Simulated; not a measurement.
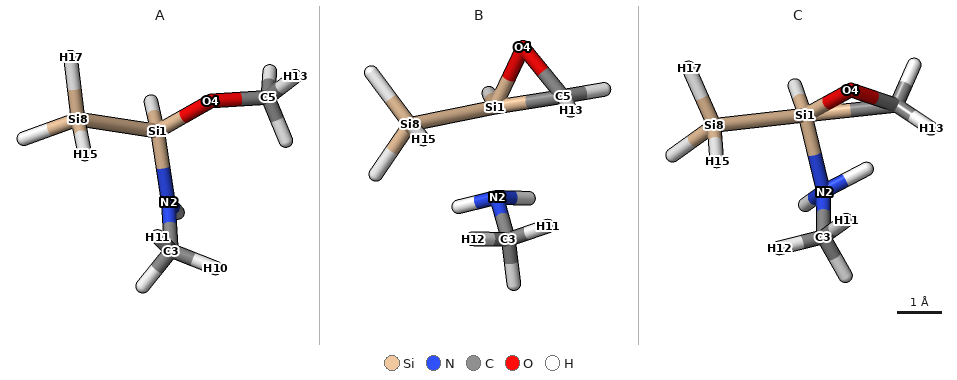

Three geometries of C₂H₁₁NOSi₂: a saddle point and the two minima that it joins, in shuffled order. The picture is a stick view, seen at a tilt. Sticks join atoms that are closer than about 1.2 times the sum of their covalent radii (a little more with hydrogen).

Stationary points at PBE0-D4/def2-TZVP, single-point energies with CCSD(T)/CBS, RPA@PBE, B2PLYP, BLYP-D4, PBE-QIDH, r2SCAN-D4 (def2-TZVPP where no basis is named). The energies are electronic, without zero-point or thermal terms, and both ends are the minima reached downhill from the saddle, with any fragments still in contact. CCSD(T)/CBS stands for a frozen-core estimate: MP2 correlation extrapolated from def2-TZVPP and def2-QZVPP, CCSD(T) minus MP2 from the smaller set.

Q: Which frame is the transition state, what reaction does it lead through, and what barrier is to be expected?

A: Frame C is the saddle point. From A over the saddle to B, bonds form: C–Si (2.68 → 2.12 → 1.81 Å), H–N (3.11 → 1.13 → 1.01 Å). A bond breaks: C–H (1.10 → 1.77 → 3.36 Å). Bonds that stay but change much: N–Si (1.71 → 1.88 → 2.19 Å). The saddle has one imaginary mode, 728i cm⁻¹. With CCSD(T)/CBS the barrier is 3.01 eV from A and 0.99 eV from B, and B lies 2.03 eV above A.

```csv
level,barrier from A (eV),barrier from B (eV),B less A (eV)
CCSD(T)/CBS,3.01,0.99,2.03
RPA@PBE,2.95,0.98,1.98
B2PLYP,3.07,0.97,2.10
BLYP-D4,2.87,0.91,1.96
PBE-QIDH,3.01,0.98,2.03
r2SCAN-D4,2.84,0.92,1.93
```

Against CCSD(T)/CBS, PBE-QIDH comes closest on the barrier from A (0.00 eV) and r2SCAN-D4 misses most (−0.17 eV).

Time and hardware: 18 of the runs behind this (inputs of 17 atoms) took 2 s to 3.1 min of wall time each (median 4.3 s), on one NVIDIA H100 GPU, with 3 threads (processor not recorded). Among them: r2SCAN-D4/def2-TZVPP (3 runs), 2.4 to 5.5 s each; BLYP-D4/def2-TZVPP (3 runs), 2 to 4.3 s each; PBE0-D4/def2-TZVP vibrational analysis (3 runs), 98 s to 3.1 min each. This isn't a like-for-like benchmark. Some GPUs were shared, and the program was a development build.
